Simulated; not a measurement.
Geometry relaxation, with input and output: CaRe3 (part 1 of 2)

CaRe3 (8 atoms in the cell), computed with DFT PBE, scalar-relativistic, plane waves, PAW.

The structure was made by swapping elements on the sites of another compound; it need not be a known phase. The run did not end well. It belongs to a series of runs on one base structure; here: ReO3 type (Pm-3m, No. 221); cell x2, atoms moved at random (sigma 0.15 Å) and cell strained at random (1.5 %), then relaxed without symmetry. Figures and captions count atoms from 1; the log counts them from 0 in places.

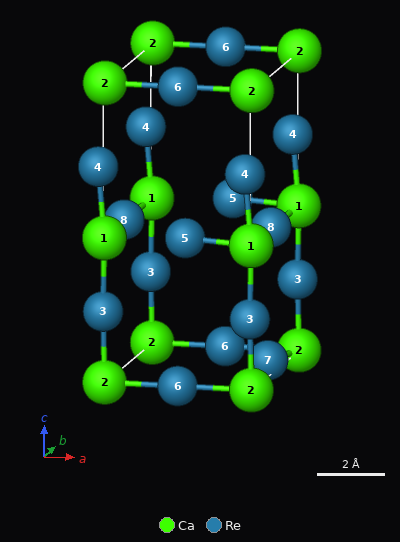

*The starting structure (ball-and-stick view of the cell of the calculation, seen slightly off an axis; atoms are numbered from 1 in the order of the input).*

The input
```yaml
crystal:
  lattice:
    - [0.05539227, 4.5811611558, 0.0883279537]
    - [0.0099887672, 0.0883279537, 4.642711874]
    - [9.3311303265, 0.1107845401, 0.0199775344]
  atoms:
    - { symbol: Ca, position: [0.0184214288, -0.029509044, 0.4936936059] }
    - { symbol: Ca, position: [0.0124836583, -0.0017725176, 0.0075235884] }
    - { symbol: Re, position: [0.0034552984, -0.0085075357, 0.2450290459] }
    - { symbol: Re, position: [-0.0243576502, -0.0285938179, 0.7307549928] }
    - { symbol: Re, position: [0.556632536, 0.0079812573, 0.5019477593] }
    - { symbol: Re, position: [0.5152942982, -0.0195666618, 0.0104351224] }
    - { symbol: Re, position: [0.9465768781, 0.547032988, 0.0320752085] }
    - { symbol: Re, position: [0.9714935525, 0.5329353316, 0.4785406767] }
basis:
  ecutwfc: 420
kpoints:
  mp_grid: { grid: [6, 6, 4] }
hamiltonian:
  xc: pbe
scf:
  occupations: { method: gaussian, width: 0.1 }
output:
  forces: true
  stress: true
  eigenvalues: true
relax:
  adjacent_minimum: "off"
  f_tol: 0.015
  max_steps: 120
  cell: { stress_tol: 0.15 }
```

Hardware: 1 thread of Arm Neoverse V2, 24 GiB of memory available, shared host.

Launched with:
```bash
dft run input.yaml --threads 1 --pin off --max-ram 2560MiB --backend cpu --events-out ev --progress --plain --runs-dir out
```

Log
```
Engine: dft, aarch64-unknown-linux-gnu
Pseudopotentials: kind: paw
Pseudopotential: Ca, paw, valence charge 10, recommended cutoff 420 eV (normal), Ca.paw
Pseudopotential: Re, paw, valence charge 15, recommended cutoff 420 eV (normal), Re.paw
Functional definition: PBE
  parameter kappa = 0.804
  parameter beta = 0.06672455060314922
  exchange = pbe_x(kappa = kappa, mu = beta*pi^2/3)
  correlation = pbe_c(beta = beta)
Crystal: 8 atoms, lattice volume = 198.362 Å³
Basis set: ecut = 420 eV, 3875 PW (Γ), exchange–correlation on 64×64×128 points (8 copies of the dense FFT grid, shifted against one another)
Bands: 66, of which v1, the nominal top of the filled ones, is band 55 counted from 1 (54 counted from 0)
Symmetry: 1 space group operations
Space group: P1 (ITA 1), of the structure as read, at distance tolerance 5.8e-5 Å
k-points: 76 of 144 (time reversal used)
Non-local potential: Ca, projectors of the file, l = 0: 3, l = 1: 2, l = 2: 2
Non-local potential: Re, projectors of the file, l = 0: 3, l = 1: 2, l = 2: 2, l = 3: 1
PAW form: soft (Blöchl's): semilocal exchange-correlation on the pseudo side does not see the compensation charge
PAW one-centre angular grid: Ca, 110 points (default); XC on 64 Gauss nodes
PAW one-centre angular grid: Re, 590 points (default); XC on 64 Gauss nodes
Initial density: superposition of atomic densities (neutral atoms: chi_scale 0, normalization atom), corrected by the library's trained network
Initial wavefunctions: pseudopotential atomic-orbital guess
Functional: x = pbe(κ = 0.804, μ = 0.2195149727645171), c = pbe(β = 0.06672455060314922)
SCF iter   1: F=—  HF=-68804.571116 eV  |F-HF|=—  |Δ(HF+E_count)|=         —  Δρ=1.82e-2  dr2=1.29e0  ethr=1.77e-3  ⟨swp⟩=7.0  Hψ=19972  notcnv=0
preconditioner: auto → LDOS  [metal: Δε(μ)=0.005 eV  Ē_g=6.500 eV  σ=0.100 eV  W_gap=0.03  n_scr=54 (ndim 8)  ℏωp=20.1 eV  f_vac=0.072  D(μ)=12.91/eV (n_scr^D=148)  β→1.0]
SCF iter   2: F=—  HF=-68804.480677 eV  |F-HF|=—  |Δ(HF+E_count)|=   9.04e-2  Δρ=9.88e-3  dr2=2.61e-1  ethr=1.17e-3  ⟨swp⟩=2.0  Hψ=8228  notcnv=0  defer=131
SCF iter   3: F=—  HF=-68804.443771 eV  |F-HF|=—  |Δ(HF+E_count)|=   3.69e-2  Δρ=2.83e-3  dr2=3.47e-2  ethr=2.37e-4  ⟨swp⟩=2.0  Hψ=7794  notcnv=0  defer=131
SCF iter   4: F=—  HF=-68804.437697 eV  |F-HF|=—  |Δ(HF+E_count)|=   6.07e-3  Δρ=8.37e-4  dr2=2.32e-3  ethr=3.16e-5  ⟨swp⟩=2.0  Hψ=7097  notcnv=0  defer=131
SCF iter   5: F=—  HF=-68804.437574 eV  |F-HF|=—  |Δ(HF+E_count)|=   1.23e-4  Δρ=2.87e-4  dr2=2.31e-4  ethr=2.10e-6  ⟨swp⟩=2.0  Hψ=7064  notcnv=0  defer=131
SCF iter   6: F=—  HF=-68804.437600 eV  |F-HF|=—  |Δ(HF+E_count)|=   2.53e-5  Δρ=1.10e-4  dr2=2.98e-5  ethr=2.10e-7  ⟨swp⟩=2.0  Hψ=6953  notcnv=0  defer=131
SCF iter   7: F=—  HF=-68804.438088 eV  |F-HF|=—  |Δ(HF+E_count)|=   4.89e-4  Δρ=3.69e-5  dr2=2.57e-6  ethr=2.70e-8  ⟨swp⟩=2.0  Hψ=7122  notcnv=0  defer=131
SCF iter   8: F=—  HF=-68804.438088 eV  |F-HF|=—  |Δ(HF+E_count)|=   2.57e-7  Δρ=1.57e-5  dr2=7.11e-7  ethr=2.34e-9  ⟨swp⟩=2.0  Hψ=7109  notcnv=0  defer=131
SCF iter   9: F=-68804.438088 eV  HF=-68804.438088 eV  |F-HF|=3.53e-8  |Δ(HF+E_count)|=   7.11e-8  Δρ=5.29e-6  dr2=6.12e-8  ethr=9.09e-11  ⟨swp⟩=8.8  Hψ=20905  notcnv=0
SCF 1 converged in 9 iterations: F = -68804.438088 eV  dr2 = 6.12e-8
  greatest PAW one-centre occupation: 0.999 electrons in one spin orbital (limit 2), on the Re atom at site 4 (counted from 0), in its partial waves of l = 0
relax step   1: F+E_penalty+E_count = -68804.43808845 eV  Δ(F+E_penalty+E_count) = +0.000e0 eV  max|allowed force component| = 5.369e0 eV/Å  Δτ_max = 0.0000 Å  P = +3.639 GPa  Ω = 198.362 Å³  (9 SCF iters, dr2 threshold 1.00e-7 eV, accepted)
Crystal: 8 atoms, lattice volume = 196.650 Å³
Basis set: ecut = 420 eV, 3845 PW (Γ), exchange–correlation on 64×64×128 points (8 copies of the dense FFT grid, shifted against one another)
Initial density: handed on by an earlier stage of this run
Initial wavefunctions: those handed on with the density
SCF iter   1: F=—  HF=-68808.267166 eV  |F-HF|=—  |Δ(HF+E_count)|=         —  Δρ=3.40e-2  dr2=9.70e0  ethr=3.10e-3  ⟨swp⟩=6.2  Hψ=18629  notcnv=0
preconditioner: auto → LDOS  [metal: Δε(μ)=0.002 eV  Ē_g=6.543 eV  σ=0.100 eV  W_gap=0.01  n_scr=52 (ndim 8)  ℏωp=20.2 eV  f_vac=0.068  D(μ)=13.21/eV (n_scr^D=150)  β→1.0]
SCF iter   2: F=—  HF=-68808.104701 eV  |F-HF|=—  |Δ(HF+E_count)|=   1.62e-1  Δρ=1.77e-2  dr2=1.82e0  ethr=3.10e-3  ⟨swp⟩=2.0  Hψ=8674  notcnv=0  defer=144
SCF iter   3: F=—  HF=-68807.837388 eV  |F-HF|=—  |Δ(HF+E_count)|=   2.67e-1  Δρ=3.88e-3  dr2=7.42e-2  ethr=1.66e-3  ⟨swp⟩=2.0  Hψ=7769  notcnv=0  defer=144
SCF iter   4: F=—  HF=-68807.829882 eV  |F-HF|=—  |Δ(HF+E_count)|=   7.51e-3  Δρ=1.35e-3  dr2=8.45e-3  ethr=6.74e-5  ⟨swp⟩=2.1  Hψ=7314  notcnv=0  defer=137
SCF iter   5: F=—  HF=-68807.830240 eV  |F-HF|=—  |Δ(HF+E_count)|=   3.59e-4  Δρ=4.62e-4  dr2=7.54e-4  ethr=7.68e-6  ⟨swp⟩=1.2  Hψ=5314  notcnv=0  defer=137
SCF iter   6: F=—  HF=-68807.830702 eV  |F-HF|=—  |Δ(HF+E_count)|=   4.61e-4  Δρ=1.68e-4  dr2=7.42e-5  ethr=6.86e-7  ⟨swp⟩=2.1  Hψ=6825  notcnv=0  defer=137
SCF iter   7: F=—  HF=-68807.830707 eV  |F-HF|=—  |Δ(HF+E_count)|=   5.07e-6  Δρ=6.61e-5  dr2=1.04e-5  ethr=6.75e-8  ⟨swp⟩=2.0  Hψ=7119  notcnv=0  defer=137
SCF iter   8: F=—  HF=-68807.830707 eV  |F-HF|=—  |Δ(HF+E_count)|=   5.92e-7  Δρ=2.19e-5  dr2=1.33e-6  ethr=9.46e-9  ⟨swp⟩=2.0  Hψ=7166  notcnv=0  defer=137
SCF iter   9: F=-68807.830707 eV  HF=-68807.830707 eV  |F-HF|=4.98e-8  |Δ(HF+E_count)|=   3.88e-8  Δρ=8.87e-6  dr2=1.46e-7  ethr=7.27e-10  ⟨swp⟩=10.6  Hψ=19122  notcnv=0
SCF 2 converged in 9 iterations: F = -68807.830707 eV  dr2 = 1.46e-7
  greatest PAW one-centre occupation: 0.999 electrons in one spin orbital (limit 2), on the Re atom at site 6 (counted from 0), in its partial waves of l = 0
relax step   2: F+E_penalty+E_count = -68807.83070725 eV  Δ(F+E_penalty+E_count) = -3.393e0 eV  max|allowed force component| = 3.988e0 eV/Å  Δτ_max = 0.1947 Å  P = +2.804 GPa  Ω = 196.650 Å³  energy of the carried Pulay correction = +6.628e-4 eV  (9 SCF iters, dr2 threshold 8.00e-7 eV, accepted)
Crystal: 8 atoms, lattice volume = 194.813 Å³
Basis set: ecut = 420 eV, 3817 PW (Γ), exchange–correlation on 64×64×128 points (8 copies of the dense FFT grid, shifted against one another)
SCF iter   1: F=—  HF=-68811.882114 eV  |F-HF|=—  |Δ(HF+E_count)|=         —  Δρ=3.39e-2  dr2=8.31e0  ethr=3.10e-3  ⟨swp⟩=6.0  Hψ=18299  notcnv=0
preconditioner: auto → LDOS  [metal: Δε(μ)=0.004 eV  Ē_g=6.720 eV  σ=0.100 eV  W_gap=0.02  n_scr=50 (ndim 8)  ℏωp=20.3 eV  f_vac=0.065  D(μ)=12.94/eV (n_scr^D=150)  β→1.0]
SCF iter   2: F=—  HF=-68811.759528 eV  |F-HF|=—  |Δ(HF+E_count)|=   1.23e-1  Δρ=2.08e-2  dr2=1.83e0  ethr=3.10e-3  ⟨swp⟩=2.1  Hψ=8694  notcnv=0  defer=132
SCF iter   3: F=—  HF=-68811.420726 eV  |F-HF|=—  |Δ(HF+E_count)|=   3.39e-1  Δρ=3.75e-3  dr2=4.76e-2  ethr=1.66e-3  ⟨swp⟩=2.1  Hψ=7798  notcnv=0  defer=132
SCF iter   4: F=—  HF=-68811.413682 eV  |F-HF|=—  |Δ(HF+E_count)|=   7.04e-3  Δρ=1.41e-3  dr2=1.04e-2  ethr=4.33e-5  ⟨swp⟩=2.0  Hψ=7402  notcnv=0  defer=123
SCF iter   5: F=—  HF=-68811.413668 eV  |F-HF|=—  |Δ(HF+E_count)|=   1.43e-5  Δρ=4.66e-4  dr2=4.20e-4  ethr=9.50e-6  ⟨swp⟩=2.3  Hψ=7108  notcnv=0  defer=123
SCF iter   6: F=—  HF=-68811.414312 eV  |F-HF|=—  |Δ(HF+E_count)|=   6.44e-4  Δρ=1.55e-4  dr2=5.88e-5  ethr=3.81e-7  ⟨swp⟩=2.0  Hψ=7206  notcnv=0  defer=123
SCF iter   7: F=—  HF=-68811.414321 eV  |F-HF|=—  |Δ(HF+E_count)|=   8.61e-6  Δρ=4.86e-5  dr2=7.38e-6  ethr=5.34e-8  ⟨swp⟩=2.0  Hψ=7127  notcnv=0  defer=123
SCF iter   8: F=—  HF=-68811.414321 eV  |F-HF|=—  |Δ(HF+E_count)|=   5.61e-7  Δρ=1.85e-5  dr2=1.19e-6  ethr=6.71e-9  ⟨swp⟩=2.0  Hψ=7181  notcnv=0  defer=123
SCF iter   9: F=-68811.414321 eV  HF=-68811.414321 eV  |F-HF|=1.91e-8  |Δ(HF+E_count)|=   5.26e-8  Δρ=7.20e-6  dr2=9.29e-8  ethr=7.27e-10  ⟨swp⟩=10.2  Hψ=18739  notcnv=0
SCF 3 converged in 9 iterations: F = -68811.414321 eV  dr2 = 9.29e-8
  greatest PAW one-centre occupation: 1.000 electrons in one spin orbital (limit 2), on the Re atom at site 6 (counted from 0), in its partial waves of l = 0
relax step   3: F+E_penalty+E_count = -68811.41432106 eV  Δ(F+E_penalty+E_count) = -3.584e0 eV  max|allowed force component| = 3.529e0 eV/Å  Δτ_max = 0.1949 Å  P = +3.480 GPa  Ω = 194.813 Å³  energy of the carried Pulay correction = +1.380e-3 eV  (9 SCF iters, dr2 threshold 8.00e-7 eV, accepted)
Crystal: 8 atoms, lattice volume = 192.068 Å³
Basis set: ecut = 420 eV, 3769 PW (Γ), exchange–correlation on 64×64×128 points (8 copies of the dense FFT grid, shifted against one another)
SCF iter   1: F=—  HF=-68815.683916 eV  |F-HF|=—  |Δ(HF+E_count)|=         —  Δρ=3.44e-2  dr2=7.98e0  ethr=3.10e-3  ⟨swp⟩=6.1  Hψ=18861  notcnv=0
preconditioner: auto → LDOS  [metal: Δε(μ)=0.001 eV  Ē_g=7.103 eV  σ=0.100 eV  W_gap=0.01  n_scr=50 (ndim 8)  ℏωp=20.4 eV  f_vac=0.060  D(μ)=10.71/eV (n_scr^D=110)  β→1.0]
SCF iter   2: F=—  HF=-68815.560434 eV  |F-HF|=—  |Δ(HF+E_count)|=   1.23e-1  Δρ=2.33e-2  dr2=2.02e0  ethr=3.10e-3  ⟨swp⟩=2.5  Hψ=8720  notcnv=0  defer=142
SCF iter   3: F=—  HF=-68815.126398 eV  |F-HF|=—  |Δ(HF+E_count)|=   4.34e-1  Δρ=3.47e-3  dr2=4.86e-2  ethr=1.84e-3  ⟨swp⟩=2.0  Hψ=7775  notcnv=0  defer=142
SCF iter   4: F=—  HF=-68815.119348 eV  |F-HF|=—  |Δ(HF+E_count)|=   7.05e-3  Δρ=1.06e-3  dr2=6.00e-3  ethr=4.42e-5  ⟨swp⟩=2.0  Hψ=7784  notcnv=0  defer=138
SCF iter   5: F=—  HF=-68815.119272 eV  |F-HF|=—  |Δ(HF+E_count)|=   7.64e-5  Δρ=3.41e-4  dr2=2.78e-4  ethr=5.45e-6  ⟨swp⟩=2.1  Hψ=6894  notcnv=0  defer=135
SCF iter   6: F=—  HF=-68815.119861 eV  |F-HF|=—  |Δ(HF+E_count)|=   5.89e-4  Δρ=1.07e-4  dr2=2.00e-5  ethr=2.53e-7  ⟨swp⟩=2.0  Hψ=7121  notcnv=0  defer=135
SCF iter   7: F=—  HF=-68815.119872 eV  |F-HF|=—  |Δ(HF+E_count)|=   1.09e-5  Δρ=3.85e-5  dr2=3.13e-6  ethr=1.82e-8  ⟨swp⟩=2.0  Hψ=7219  notcnv=0  defer=135
SCF iter   8: F=-68815.119873 eV  HF=-68815.119874 eV  |F-HF|=1.84e-7  |Δ(HF+E_count)|=   1.46e-6  Δρ=1.29e-5  dr2=5.12e-7  ethr=7.27e-10  ⟨swp⟩=11.1  Hψ=21673  notcnv=0
SCF 4 converged in 8 iterations: F = -68815.119873 eV  dr2 = 5.12e-7
relax step   4: F+E_penalty+E_count = -68815.11987335 eV  Δ(F+E_penalty+E_count) = -3.706e0 eV  max|allowed force component| = 4.304e0 eV/Å  Δτ_max = 0.1953 Å  P = +7.180 GPa  Ω = 192.068 Å³  energy of the carried Pulay correction = +2.466e-3 eV  (8 SCF iters, dr2 threshold 8.00e-7 eV, accepted)
Crystal: 8 atoms, lattice volume = 189.910 Å³
Basis set: ecut = 420 eV, 3717 PW (Γ), exchange–correlation on 64×64×128 points (8 copies of the dense FFT grid, shifted against one another)
SCF iter   1: F=—  HF=-68819.300593 eV  |F-HF|=—  |Δ(HF+E_count)|=         —  Δρ=3.03e-2  dr2=5.68e0  ethr=3.10e-3  ⟨swp⟩=6.4  Hψ=20246  notcnv=0
preconditioner: auto → LDOS  [metal: Δε(μ)=0.012 eV  Ē_g=3.727 eV  σ=0.100 eV  W_gap=0.07  n_scr=48 (ndim 8)  ℏωp=18.3 eV  f_vac=0.057  D(μ)=8.58/eV (n_scr^D=66)  β→1.0]
SCF iter   2: F=—  HF=-68819.189974 eV  |F-HF|=—  |Δ(HF+E_count)|=   1.11e-1  Δρ=2.20e-2  dr2=1.89e0  ethr=3.10e-3  ⟨swp⟩=2.1  Hψ=8741  notcnv=0  defer=175
SCF iter   3: F=—  HF=-68818.835004 eV  |F-HF|=—  |Δ(HF+E_count)|=   3.55e-1  Δρ=3.47e-3  dr2=3.73e-2  ethr=1.72e-3  ⟨swp⟩=2.0  Hψ=7708  notcnv=0  defer=175
SCF iter   4: F=—  HF=-68818.828773 eV  |F-HF|=—  |Δ(HF+E_count)|=   6.23e-3  Δρ=1.02e-3  dr2=3.73e-3  ethr=3.39e-5  ⟨swp⟩=2.0  Hψ=8324  notcnv=0  defer=167
SCF iter   5: F=—  HF=-68818.828923 eV  |F-HF|=—  |Δ(HF+E_count)|=   1.50e-4  Δρ=3.35e-4  dr2=2.33e-4  ethr=3.39e-6  ⟨swp⟩=2.0  Hψ=7025  notcnv=0  defer=167
SCF iter   6: F=—  HF=-68818.829479 eV  |F-HF|=—  |Δ(HF+E_count)|=   5.56e-4  Δρ=1.09e-4  dr2=2.59e-5  ethr=2.12e-7  ⟨swp⟩=2.0  Hψ=7471  notcnv=0  defer=167
SCF iter   7: F=—  HF=-68818.829491 eV  |F-HF|=—  |Δ(HF+E_count)|=   1.15e-5  Δρ=3.71e-5  dr2=4.42e-6  ethr=2.36e-8  ⟨swp⟩=2.0  Hψ=7033  notcnv=0  defer=167
SCF iter   8: F=-68818.829491 eV  HF=-68818.829491 eV  |F-HF|=1.02e-7  |Δ(HF+E_count)|=   5.31e-7  Δρ=1.14e-5  dr2=3.26e-7  ethr=7.27e-10  ⟨swp⟩=11.4  Hψ=21719  notcnv=0
SCF 5 converged in 8 iterations: F = -68818.829491 eV  dr2 = 3.26e-7
relax step   5: F+E_penalty+E_count = -68818.82949126 eV  Δ(F+E_penalty+E_count) = -3.710e0 eV  max|allowed force component| = 4.504e0 eV/Å  Δτ_max = 0.1951 Å  P = +11.955 GPa  Ω = 189.910 Å³  energy of the carried Pulay correction = +3.330e-3 eV  (8 SCF iters, dr2 threshold 8.00e-7 eV, accepted)
Crystal: 8 atoms, lattice volume = 189.898 Å³
Basis set: ecut = 420 eV, 3721 PW (Γ), exchange–correlation on 64×64×128 points (8 copies of the dense FFT grid, shifted against one another)
iter 1 solved again at ethr=1.82e-3 eV; its pass at ethr=3.10e-3 eV (dr2=2.00e0 eV) is discarded
SCF iter   1: F=—  HF=-68822.910243 eV  |F-HF|=—  |Δ(HF+E_count)|=         —  Δρ=2.18e-2  dr2=2.02e0  ethr=1.82e-3  ⟨swp⟩=1.0  Hψ=25503  notcnv=0
preconditioner: auto → LDOS  [metal: Δε(μ)=0.005 eV  Ē_g=3.933 eV  σ=0.100 eV  W_gap=0.03  n_scr=48 (ndim 8)  ℏωp=18.3 eV  f_vac=0.054  D(μ)=8.58/eV (n_scr^D=64)  β→1.0]
SCF iter   2: F=—  HF=-68822.844465 eV  |F-HF|=—  |Δ(HF+E_count)|=   6.58e-2  Δρ=1.47e-2  dr2=8.35e-1  ethr=1.82e-3  ⟨swp⟩=3.0  Hψ=8316  notcnv=0  defer=3
SCF iter   3: F=—  HF=-68822.660270 eV  |F-HF|=—  |Δ(HF+E_count)|=   1.84e-1  Δρ=3.46e-3  dr2=4.85e-2  ethr=7.59e-4  ⟨swp⟩=2.0  Hψ=8634  notcnv=0  defer=200
SCF iter   4: F=—  HF=-68822.650027 eV  |F-HF|=—  |Δ(HF+E_count)|=   1.02e-2  Δρ=8.29e-4  dr2=1.98e-3  ethr=4.41e-5  ⟨swp⟩=2.0  Hψ=7157  notcnv=0  defer=200
SCF iter   5: F=—  HF=-68822.650112 eV  |F-HF|=—  |Δ(HF+E_count)|=   8.49e-5  Δρ=2.66e-4  dr2=1.51e-4  ethr=1.80e-6  ⟨swp⟩=2.0  Hψ=6959  notcnv=0  defer=200
SCF iter   6: F=—  HF=-68822.650661 eV  |F-HF|=—  |Δ(HF+E_count)|=   5.49e-4  Δρ=8.66e-5  dr2=1.36e-5  ethr=1.37e-7  ⟨swp⟩=2.0  Hψ=7083  notcnv=0  defer=200
SCF iter   7: F=—  HF=-68822.650667 eV  |F-HF|=—  |Δ(HF+E_count)|=   6.35e-6  Δρ=2.40e-5  dr2=9.42e-7  ethr=1.24e-8  ⟨swp⟩=2.0  Hψ=7068  notcnv=0  defer=200
SCF iter   8: F=-68822.650668 eV  HF=-68822.650668 eV  |F-HF|=3.39e-8  |Δ(HF+E_count)|=   4.57e-7  Δρ=7.25e-6  dr2=1.23e-7  ethr=7.27e-10  ⟨swp⟩=10.1  Hψ=19640  notcnv=0
SCF 6 converged in 8 iterations: F = -68822.650668 eV  dr2 = 1.23e-7
relax step   6: F+E_penalty+E_count = -68822.65066790 eV  Δ(F+E_penalty+E_count) = -3.821e0 eV  max|allowed force component| = 3.888e0 eV/Å  Δτ_max = 0.1959 Å  P = +12.229 GPa  Ω = 189.898 Å³  energy of the carried Pulay correction = +3.335e-3 eV  (8 SCF iters, dr2 threshold 8.00e-7 eV, accepted)
```

Timing: the PBE cell relaxation behind this (8 atoms in its input) was stopped at its time limit after 9.9 min of wall time on one thread of Arm Neoverse V2. The machine was shared, so the time is rough. The program was a development build.
